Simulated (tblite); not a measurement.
**One shape, several levels: C3H3AuN2S (Au(NCMe)(NCS))**

We compute a comparison of 3 runs (GFN2-xTB, GFN1-xTB, IPEA1-xTB) of C3H3AuN2S (Au(NCMe)(NCS)). The job is set up through a Python script.

The calculation is run with tblite 0.8.0.

4 further runs of the same task are left out: 4 set aside as unsound or not needed.

## 1. The structure to begin with

C3H3AuN2S has 10 atoms, charge 0, and is taken as a singlet. As SMILES, `CC#[N]->[Au][N]=C=S`. The shape comes from GFN2-xTB, which is rough for such elements, and wasn't checked as a minimum. This is one conformer, not always the lowest.

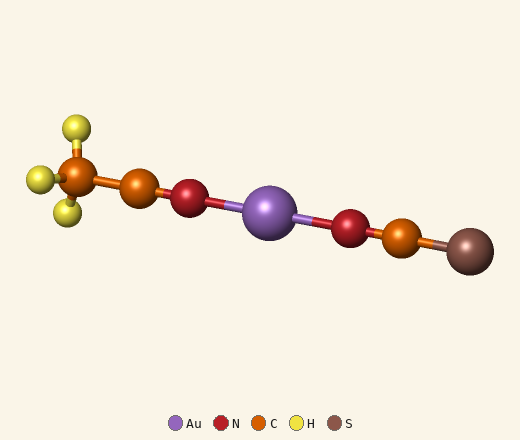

The structure, seen from a chosen angle (gold purple, nitrogen red, carbon orange, hydrogen yellow, sulfur brown).

## 2. The charge distribution at GFN2-xTB (run 1)

File input.xyz:

```xyz
10
start geometry
Au    -0.001150    -0.001300    -1.409600
N     -0.004420    -0.004740     0.433140
C     -0.002340     0.000820     1.583290
C     -0.002700     0.002910     3.007890
H      0.890640     0.508830     3.375000
H     -0.011760    -1.023310     3.375690
H     -0.887330     0.524580     3.374010
N      0.006740     0.005000    -3.271400
C      0.005800    -0.002060    -4.449600
S      0.006530    -0.010750    -6.018420
```

File xtb_job.py:

```python
"""GFN2-xTB single point with population analysis"""
import json
import numpy as np
from tblite.interface import Calculator
from tblite.interface import symbols_to_numbers

symbols = list(map(str, np.loadtxt("input.xyz", skiprows=2, usecols=0, dtype=str, ndmin=1)))
numbers = np.array(symbols_to_numbers(symbols))
positions = np.loadtxt("input.xyz", skiprows=2, usecols=(1, 2, 3), ndmin=2) / 0.5291772

calculator = Calculator("GFN2-xTB", numbers, positions, charge=0, uhf=0)
calculator.set("verbosity", 0)
calculator.add("bond-orders")
calculator.add("molecular-multipoles")
wfn = calculator.singlepoint()

thr = 0.3
print(f"Energy: {wfn.get('energy') * 2625.4996:.8f} kJ/mol")
eps = np.atleast_2d(wfn.get("orbital-energies")) * 27.211386
occ = np.atleast_2d(wfn.get("orbital-occupations"))
filled = occ.sum(axis=0) if eps.shape[0] == 1 else occ[0]
homo = np.nonzero(filled > 0.5)[0].max()
print("  MO   occupation   energy/eV")
for i in range(max(0, homo - 4), min(eps.shape[1], homo + 5)):
    print(f"{i + 1:4d} {filled[i]:10.4f} {eps[0, i]:12.4f}")
mu = wfn.get("dipole") * 2.541746
print(f"|mu|: {np.linalg.norm(mu):.4f} D, components " + " ".join(f"{c:.4f}" for c in mu))
q = wfn.get("charges")
print("atom     charge    atomic energy/Eh")
for i, (s, e) in enumerate(zip(symbols, wfn.get("energies"))):
    print(f"{s:<2}{i + 1:<3} {q[i]:9.4f} {e:14.6f}")
bo = wfn.get("bond-orders")
bo = bo[..., 0] if bo.ndim == 3 else bo
print("Bond orders above {}:".format(thr))
for i in range(len(symbols)):
    for k in range(i):
        if bo[i, k] > thr:
            print(f"  {symbols[k]}{k + 1}-{symbols[i]}{i + 1}  {bo[i, k]:.3f}")
print("traceless quadrupole (xx xy yy xz yz zz, e bohr^2):", np.round(wfn.get("quadrupole"), 4))
out = {k: np.asarray(wfn.get(k)).tolist() for k in ("energy", "gradient", "charges", "dipole", "orbital-energies", "orbital-occupations", "bond-orders", "energies", "quadrupole")}
out.update(symbols=symbols, positions=(positions * 0.529177210903).tolist())
json.dump(out, open("results.json", "w"))
```

Started as:

```sh
$ python xtb_job.py
```

Output:

```text
Energy: -54844.03922041 kJ/mol
  MO   occupation   energy/eV
  17     2.0000     -11.4211
  18     2.0000     -11.4211
  19     2.0000     -10.8908
  20     2.0000      -9.4022
  21     2.0000      -9.4021
  22     0.0000      -7.4550
  23     0.0000      -7.4545
  24     0.0000      -4.9339
  25     0.0000      -4.9338
|mu|: 14.1332 D, components -0.0186 0.0149 14.1332
atom     charge    atomic energy/Eh
Au1      0.2401      -3.877151
N 2     -0.1337      -2.906849
C 3      0.1302      -2.098326
C 4     -0.1099      -2.206610
H 5      0.1074      -0.463079
H 6      0.1075      -0.463043
H 7      0.1074      -0.463063
N 8     -0.2949      -2.941034
C 9      0.1787      -2.058199
S 10    -0.3329      -3.411637
Bond orders above 0.3:
  Au1-N2  0.674
  N2-C3  2.604
  C3-C4  1.105
  C4-H5  0.938
  C4-H6  0.938
  C4-H7  0.938
  Au1-N8  0.762
  N8-C9  2.240
  N8-S10  0.366
  C9-S10  1.671
traceless quadrupole (xx xy yy xz yz zz, e bohr^2): [ 1.56904e+01 -9.00000e-04  1.56912e+01  1.50600e-01 -1.20500e-01
 -3.13817e+01]
```

Run time: 0.16 s. Hardware: 1 thread of Arm Neoverse V1, shared host.

Atomic charges (e):

```tsv
atom	Mulliken
Au1	+0.240
N2	-0.134
C3	+0.130
C4	-0.110
H5	+0.107
H6	+0.107
H7	+0.107
N8	-0.295
C9	+0.179
S10	-0.333
```

## 3. Energy and gradient at GFN1-xTB (run 2)

File script.py:

```python
import json
import numpy as np
from tblite.interface import Calculator

symbols = ["Au", "N", "C", "C", "H", "H", "H", "N", "C", "S"]
numbers = np.array([79, 7, 6, 6, 1, 1, 1, 7, 6, 16])
positions = np.array([  # bohr
    [-0.002173, -0.002457, -2.663758],
    [-0.008353, -0.008957, 0.818516],
    [-0.004422, 0.001550, 2.991984],
    [-0.005102, 0.005499, 5.684088],
    [1.683066, 0.961549, 6.377826],
    [-0.022223, -1.933776, 6.379130],
    [-1.676811, 0.991313, 6.375955],
    [0.012737, 0.009449, -6.182050],
    [0.010960, -0.003893, -8.408525],
    [0.012340, -0.020315, -11.373166],
])

tb = Calculator("GFN1-xTB", numbers, positions, charge=0, uhf=0)
wfn = tb.singlepoint()

print(f"total energy: {wfn.get('energy') * 627.5095:.8f} kcal/mol")
eps = np.atleast_2d(wfn.get("orbital-energies")) * 27.211386
occ = np.atleast_2d(wfn.get("orbital-occupations"))
filled = occ.sum(axis=0) if eps.shape[0] == 1 else occ[0]
homo = np.nonzero(filled > 0.5)[0].max()
print("  MO   occupation   energy/eV")
for i in range(max(0, homo - 4), min(eps.shape[1], homo + 5)):
    print(f"{i + 1:4d} {filled[i]:10.4f} {eps[0, i]:12.4f}")
mu = wfn.get("dipole") * 2.541746
print(f"|mu|: {np.linalg.norm(mu):.4f} D, components " + " ".join(f"{c:.4f}" for c in mu))
q = wfn.get("charges")
g = wfn.get("gradient")
print("atom     charge      dE/dx        dE/dy        dE/dz   (Eh/bohr)")
for i, s in enumerate(symbols):
    print(f"{s:<2}{i + 1:<3} {q[i]:9.4f} {g[i, 0]:12.7f} {g[i, 1]:12.7f} {g[i, 2]:12.7f}")
print(f"gradient norm {np.linalg.norm(g):.6f} Eh/bohr")
out = {k: np.asarray(wfn.get(k)).tolist() for k in ("energy", "gradient", "charges", "dipole", "orbital-energies", "orbital-occupations")}
out.update(symbols=symbols, positions=(positions * 0.529177210903).tolist())
json.dump(out, open("results.json", "w"))
```

Started as:

```sh
$ python script.py
```

Output:

```text
------------------------------------------------------------
  cycle        total energy    energy error   density error
------------------------------------------------------------
      1     -21.68227676341  -2.1980416E+01   6.8448314E-01
      2     -21.91424556502  -2.3196880E-01   3.7802563E-01
      3     -21.92073098319  -6.4854182E-03   1.8851144E-01
      4     -21.92879529092  -8.0643077E-03   7.4549482E-02
      5     -21.93520067047  -6.4053796E-03   9.1855431E-03
      6     -21.93549512297  -2.9445250E-04   2.5538568E-03
      7     -21.93550601140  -1.0888432E-05   1.1651255E-03
      8     -21.93550674361  -7.3221056E-07   6.4125037E-04
      9     -21.93550734831  -6.0469405E-07   1.5737401E-04
     10     -21.93550737066  -2.2354840E-08   4.9123245E-05
     11     -21.93550737233  -1.6677788E-09   1.6462046E-05
------------------------------------------------------------

 total:                                   0.006 sec
total energy: -13764.73926346 kcal/mol
  MO   occupation   energy/eV
  17     2.0000     -11.5467
  18     2.0000     -11.5466
  19     2.0000     -10.6504
  20     2.0000      -9.8311
  21     2.0000      -9.8311
  22     0.0000      -7.4649
  23     0.0000      -7.4645
  24     0.0000      -5.4415
  25     0.0000      -5.4413
|mu|: 10.4909 D, components -0.0145 0.0068 10.4908
atom     charge      dE/dx        dE/dy        dE/dz   (Eh/bohr)
Au1      0.3668   -0.0001260   -0.0000009   -0.0000528
N 2     -0.2778    0.0000277   -0.0000865    0.0088663
C 3      0.2012    0.0000463    0.0000766    0.0054105
C 4     -0.0779   -0.0000403   -0.0001118   -0.0112084
H 5      0.0721   -0.0002778   -0.0001477   -0.0016916
H 6      0.0722    0.0000193    0.0003764   -0.0017956
H 7      0.0721    0.0002836   -0.0001390   -0.0017196
N 8     -0.4534    0.0000941   -0.0000749   -0.0204403
C 9      0.2795   -0.0000415    0.0001106    0.0187550
S 10    -0.2548    0.0000146   -0.0000028    0.0038764
gradient norm 0.032056 Eh/bohr
```

Wall time 0.16 s (1 thread of Arm Neoverse V1, shared host).

## 4. The polarisability at IPEA1-xTB (run 3)

File molecule.xyz:

```xyz
10
Au(NCMe)(NCS)
Au    -0.001150    -0.001300    -1.409600
N     -0.004420    -0.004740     0.433140
C     -0.002340     0.000820     1.583290
C     -0.002700     0.002910     3.007890
H      0.890640     0.508830     3.375000
H     -0.011760    -1.023310     3.375690
H     -0.887330     0.524580     3.374010
N      0.006740     0.005000    -3.271400
C      0.005800    -0.002060    -4.449600
S      0.006530    -0.010750    -6.018420
```

File calc.py:

```python
"""IPEA1-xTB finite-field polarizability"""
import json
import numpy as np
from tblite.interface import Calculator
from tblite.library import ffi
from tblite.interface import symbols_to_numbers

symbols = list(map(str, np.loadtxt("molecule.xyz", skiprows=2, usecols=0, dtype=str, ndmin=1)))
numbers = np.array(symbols_to_numbers(symbols))
positions = np.loadtxt("molecule.xyz", skiprows=2, usecols=(1, 2, 3), ndmin=2) / 0.5291772

def dipole(field):
    calculator = Calculator("IPEA1-xTB", numbers, positions, charge=0, uhf=0)
    calculator.set("verbosity", 0)
    calculator.set("accuracy", 0.01)
    calculator.add("electric-field", ffi.new("double[3]", list(field)))
    return calculator.singlepoint()

F = 0.0005  # field step, atomic units
res = dipole([0.0, 0.0, 0.0])
alpha = np.array([(dipole(F * v).get('dipole') - dipole(-F * v).get('dipole')) / (2 * F) for v in np.eye(3)])
print(f"E = {res.get('energy'):.8f} Eh")
print("polarizability tensor (bohr^3)")
for row in alpha:
    print("".join(f"{v:12.4f}" for v in row))
w = np.linalg.eigvalsh((alpha + alpha.T) / 2)
print("principal values", np.round(w, 3), " isotropic %.3f" % w.mean())
out = {k: np.asarray(res.get(k)).tolist() for k in ("energy", "gradient", "charges", "dipole", "orbital-energies", "orbital-occupations")}
out.update(symbols=symbols, positions=(positions * 0.529177210903).tolist(), alpha=alpha.tolist())
json.dump(out, open("results.json", "w"))
```

Started as:

```sh
$ python calc.py
```

Output:

```text
E = -24.33509706 Eh
polarizability tensor (bohr^3)
     78.5817     -0.0019     -0.1473
     -0.0019     78.5866      0.4479
     -0.1474      0.4480    256.9731
principal values [ 78.581  78.586 256.974]  isotropic 138.047
```

It took 0.22 s on 1 thread of Arm Neoverse V1, shared host.

## 5. All runs side by side

```tsv
run	level	task	accuracy	energy (Eh)	dipole moment (D)	HOMO energy (eV)	LUMO energy (eV)	wall time
1	GFN2-xTB	properties	–	-20.888992	14.13	-9.40	-7.45	0.16 s
2	GFN1-xTB	gradient	–	-21.935507	10.49	-9.83	-7.46	0.16 s
3	IPEA1-xTB	polarizability	0.01	-24.335097	13.04	-10.35	-7.78	0.22 s
```

## 6. Results

```
                         quantity         value
              run 3: total energy  -24.33510 Eh
             run 3: dipole moment       13.04 D
               run 3: HOMO energy     -10.35 eV
               run 3: LUMO energy      -7.78 eV
             run 3: HOMO–LUMO gap       2.57 eV
  run 3: largest force on an atom    1.476 eV/Å
run 3: mean static polarisability   138.0 bohr³
```

**Reading.** The dipole moment (its size) runs from 10.49 D (GFN1-xTB) to 14.13 D (GFN2-xTB). The HOMO–LUMO gap runs from 1.95 eV (GFN2-xTB) to 2.57 eV (IPEA1-xTB). Force-field and semi-empirical energies have zeros of their own, so their totals don't compare. All runs together took 0.54 s, the longest 0.22 s.
